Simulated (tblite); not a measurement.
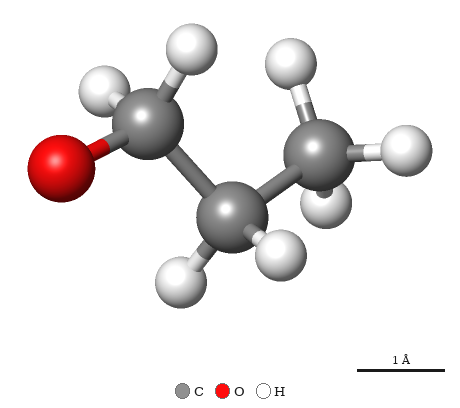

Starting structure of C3H7O (multiplicity 2). The picture is a ball-and-stick view, seen at a tilt.

These are results of GFN2-xTB geometry optimisation, gas phase (tblite 0.8.0), not measurements.

```xyz
11

C    -1.1838    0.0443    0.3893
C    -0.0478   -0.5150   -0.4450
C     1.1532    0.3420   -0.0854
O     2.2968   -0.0532   -0.7914
H    -0.8055    0.7985    1.1354
H    -1.6542   -0.7998    0.9399
H    -1.9430    0.5621   -0.2685
H     0.2176   -1.5554   -0.1716
H    -0.3505   -0.4224   -1.4994
H     1.3600    0.1718    1.0036
H     0.9628    1.4296   -0.2327
```

Where does the relaxation end?

Answer. H5 moves most after the best rigid fit: 0.80 Å. Largest moves by element: H 0.80 Å, C 0.15 Å, O 0.07 Å. Near-neighbour distances that change, for instance: C3–O4 1.401 → 1.308 Å, C1–H5 1.126 → 1.088 Å, C1–H6 1.112 → 1.087 Å, C2–C3 1.519 → 1.531 Å. Among the angles between lasting bonds that change: H10–C3–H11 107.9° → 99.0°, C1–C2–C3 104.7° → 112.2°, C2–C3–O4 111.5° → 118.1°. Among other motions, groups turn about C1–C2 by about 50°. The energy falls by 0.500 eV in 70 geometry steps. The run took 0.23 s on 1 thread of Arm Neoverse V1, with other jobs on the host.

The structure at the end:

```xyz
11

C    -1.2188    0.0051    0.4429
C    -0.0245   -0.5494   -0.3215
C     1.2000    0.3638   -0.2220
O     2.2917   -0.0017   -0.8420
H    -0.9872    0.1088    1.5010
H    -2.0705   -0.6632    0.3473
H    -1.5071    0.9812    0.0578
H     0.2470   -1.5342    0.0649
H    -0.2766   -0.6762   -1.3767
H     1.4324    0.5631    0.8589
H     0.9193    1.4052   -0.5363
```

After the run, drawn alike:

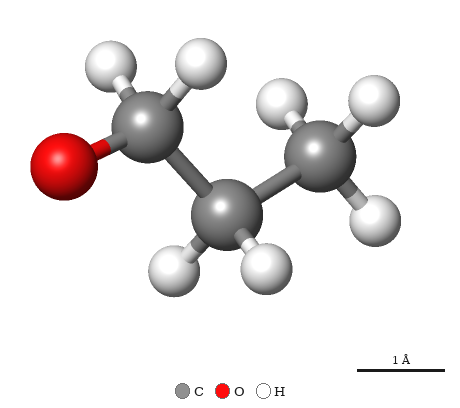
